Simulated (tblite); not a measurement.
```xyz
20
charge 0, multiplicity 1
B    -0.2569   -1.9713   -0.8228
C    -1.4741   -1.0210   -0.7710
C    -2.6874   -1.4723   -0.4190
C    -1.3015    0.4333   -1.0904
Si   -0.7909    1.4073    0.4743
Si    1.2437    0.6829    1.3134
Si    3.0466    0.9396   -0.1292
Cl    4.7513    0.2117    0.6925
H     0.8046   -1.5640   -1.1059
H    -0.4001   -3.1122   -0.6128
H    -2.8545   -2.5047   -0.1625
H    -3.5535   -0.8268   -0.3771
H    -0.5387    0.5615   -1.8582
H    -2.2308    0.8515   -1.4802
H    -1.9088    1.2737    1.4208
H    -0.7684    2.8267    0.0829
H     1.1457   -0.7160    1.7655
H     1.5203    1.4231    2.5584
H     3.3378    2.3387   -0.4552
H     2.9103    0.2491   -1.4131
```

What structure does this define?

Formula C3H12BClSi3. SMILES: `BC(=C)C[SiH2][SiH2][SiH2]Cl`. It has no ring. Among its groups: alkene, Si–H bond, B–H bond. This geometry has C1 symmetry. Coordination: 1 B trigonal planar; 2 C trigonal planar; 1 C tetrahedral; 3 Si tetrahedral.

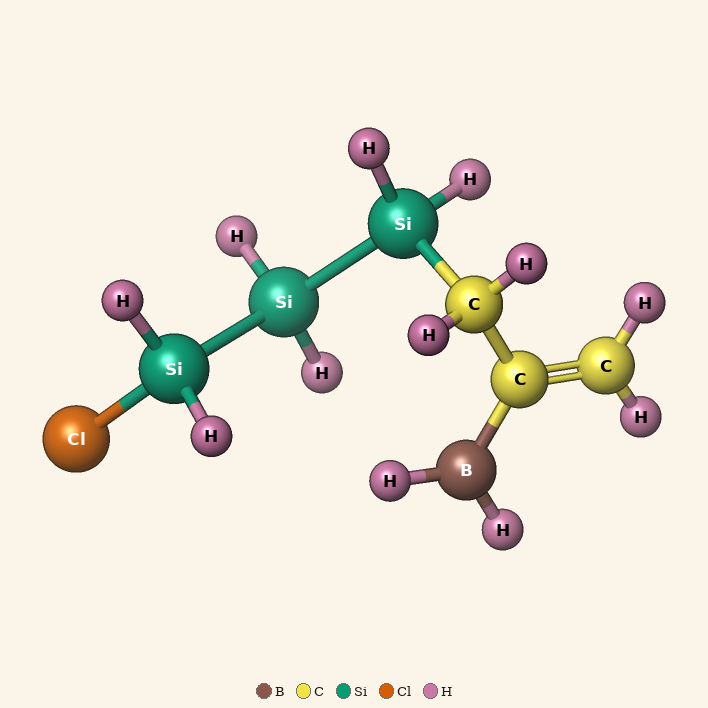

The picture comes from a calculation with tblite.

The GFN2-xTB harmonic vibrations run behind this (20 atoms in its input) took 2.1 s of wall time on one thread of Arm Neoverse N1, with a peak memory of 0.18 GiB. The host was shared, so the time is rough.
